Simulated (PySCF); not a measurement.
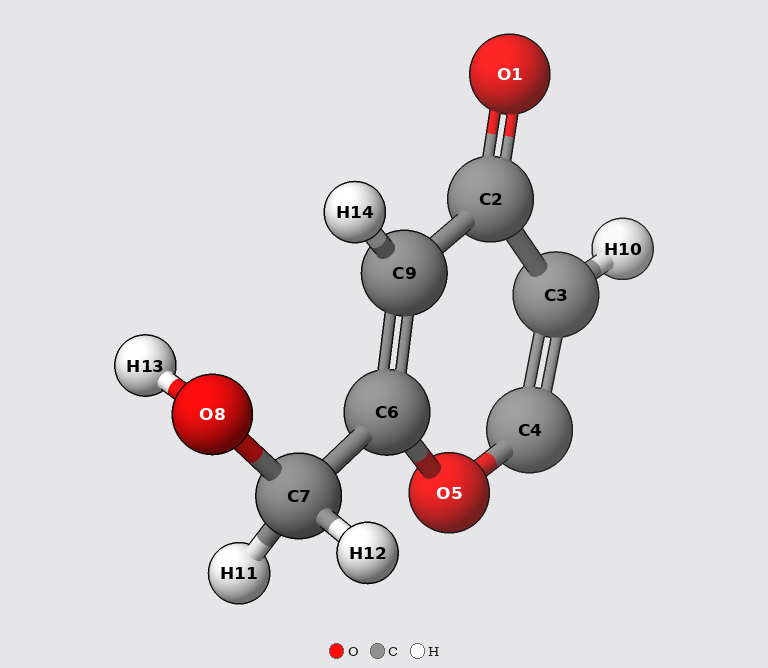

Charge 0, doublet. The geometry was computed by an optimisation with GFN2-xTB. No frequency run is at hand to confirm it as a minimum. Level of theory: UKS B3LYP, pcH-1 on C H O, non-relativistic (PySCF 2.14.0).

Give the isotropic hyperfine couplings (Fermi-contact term alone) of O1, C2, C3, C4, O5, C6, C7, O8, C9, H10, H11, H12, H13, H14.

```
atom  isotope  a_iso (MHz)
  O1      17O         −4.3
  C2      13C         35.6
  C3      13C          8.2
  C4      13C        527.1
  O5      17O       −132.9
  C6      13C         44.5
  C7      13C          3.9
  O8      17O          0.1
  C9      13C          9.7
 H10       1H         41.6
 H11       1H         −0.6
 H12       1H          0.0
 H13       1H         −0.1
 H14       1H         11.1
```

The PySCF run behind this (14 atoms in its input) took 52 s on one thread of AMD EPYC 9B14, with a peak memory of 1.1 GiB. The host was shared with other jobs, which can slow a run.
